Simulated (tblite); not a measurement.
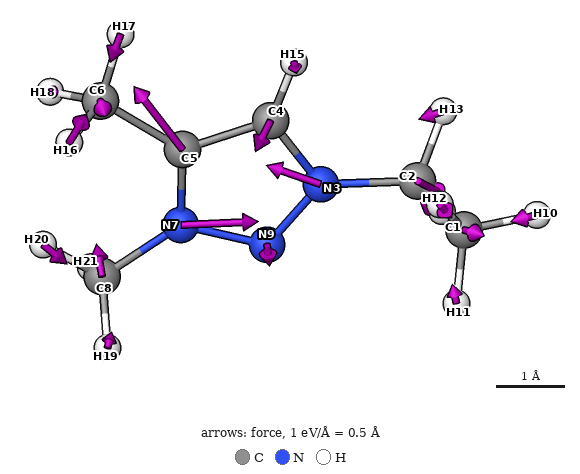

Starting geometry of C6H12N3 (charge +1) with the computed forces as purple arrows. Style: ball-and-stick. Shown at a tilt.

Theory: GFN2-xTB geometry optimisation, gas phase in tblite. 

> What follows when this structure is relaxed?

It isn't relaxed: the largest force vector, on a C atom, is 2.63 eV/Å. The final displacements have little in common with the starting forces (cosine between the two patterns 0.22). An H atom moves most after the best rigid fit: 1.02 Å. By element the largest moves are H 1.02 Å, C 0.15 Å, N 0.12 Å. Near-neighbour distances that change, for instance: C–H 1.143 → 1.089 Å, N–N 1.345 → 1.302 Å, C–C 1.511 → 1.474 Å, C–H 1.121 → 1.091 Å. Among the angles between lasting bonds that change: C–C–C 124.9° → 132.2°, C–N–N 127.8° → 120.8°, C–C–N 110.3° → 104.3°. Among other motions, torsion angles change about C–N by about 50°. After 102 geometry steps the energy has fallen by 0.630 eV. Cost: 0.71 s on 1 thread of Intel(R) Xeon(R) Platinum 8488C (shared host).
